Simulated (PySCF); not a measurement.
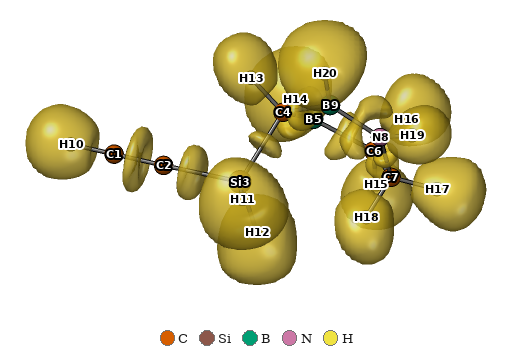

Figure 1: C5H11B2NSi. Isosurface of the electron localisation function at 0.85 (yellow), seen from one side. Only the valence region is drawn (cores and ρ < 0.01 e/Å³ removed).

Geometry: GFN2-xTB.

Method: PBE0/pcSseg-1, SCF density, gas phase, non-relativistic (PySCF 2.14.0).

```
atom    x (Å)    y (Å)    z (Å)
   C   4.3377   0.1789  -0.2094
   C   3.1939  -0.0529   0.0796
  Si   1.4291  -0.4318   0.5010
   C   0.4076  -0.1626  -1.1040
   B  -0.2779   1.2226  -0.9994
   C  -1.6656   1.2966  -0.2411
   C  -2.0711  -0.0192   0.4358
   N  -1.8386  -1.1489  -0.4473
   B  -0.6912  -1.2969  -1.2040
   H   5.3393   0.3837  -0.4604
   H   1.3706  -1.8295   0.9641
   H   1.0641   0.4514   1.6241
   H   1.1385  -0.2201  -1.9148
   H   0.1524   2.1916  -1.5053
   H  -1.6933   2.0973   0.5020
   H  -2.4309   1.5580  -0.9801
   H  -3.1270   0.0044   0.7251
   H  -1.4794  -0.1454   1.3538
   H  -2.5818  -1.8288  -0.4530
   H  -0.5814  -2.2377  -1.8987
```

Describe the localisation domains.

Answer. At this value the surface marks out three regions between bonded B–C atoms (shared pairs), one region between bonded B–N atoms (shared pairs), two regions between bonded C–C atoms (shared pairs), one region between bonded C–N atoms (shared pairs), two regions between bonded C–Si atoms (shared pairs) and eleven regions around hydrogen nuclei. Profiles from the grid: C–C (1.20 Å): the ELF peaks at about 0.85 between the atoms (a multiple bond). B–N (1.38 Å): the ELF peaks at about 0.90 between the atoms, as expected for a polar covalent bond.

The PBE0/pcSseg-1 NMR shielding run behind this (20 atoms in its input) took 57 s of wall time on one thread of Arm Neoverse V1, with a peak memory of 1 GiB. The host was shared with other jobs, which can slow a run.
